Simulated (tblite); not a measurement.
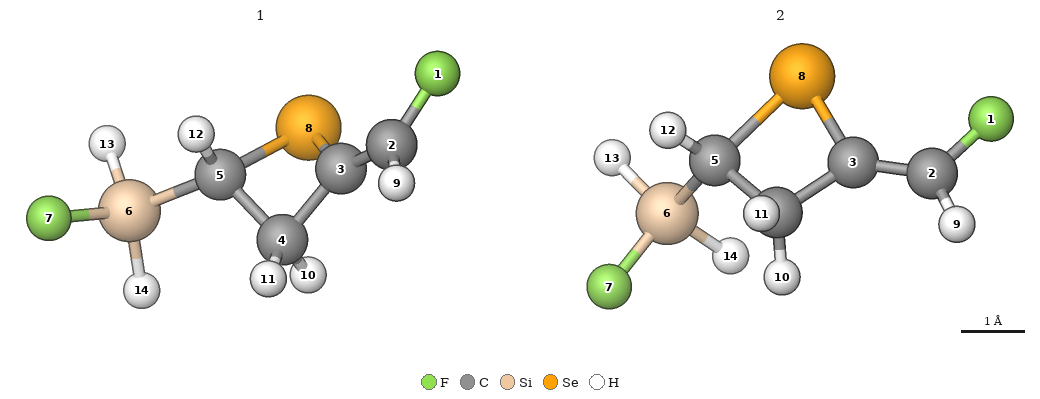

Two geometries of C₄H₆F₂SeSi, drawn at one scale. One is the start of a relaxation, the other its converged end. A ball-and-stick model, seen at a tilt.

All numbers below come from GFN2-xTB geometry optimisation, gas phase (tblite). 

**Which geometry has the lower energy?**

Structure 2 is the relaxed one. The energy falls by 1.353 eV in 137 geometry steps. The atom that moves furthest after the best rigid fit is F7 (1.51 Å). By element the largest moves are F 1.51 Å, H 1.42 Å, Se 1.24 Å, C 0.88 Å, Si 0.42 Å. Some distances before and after: Si6–F7 1.711 → 1.612 Å, C5–Se8 1.943 → 2.011 Å, C4–H10 1.135 → 1.092 Å, C4–C5 1.500 → 1.541 Å. Bond angles that change, for instance: C3–C4–C5 86.0° → 97.9°, C4–C3–Se8 86.6° → 98.0°, C3–Se8–C5 63.8° → 71.4°. Among other motions, torsion angles change about C3–C4 by about 55°, C4–C5 by about 55°, C3–Se8 by about 45°.

Run time: the GFN2-xTB geometry optimisation behind this (14 atoms in its input) took 0.82 s of wall time on one thread of Arm Neoverse V2, with a peak memory of 0.18 GiB. The host was shared with other jobs, which can slow a run.
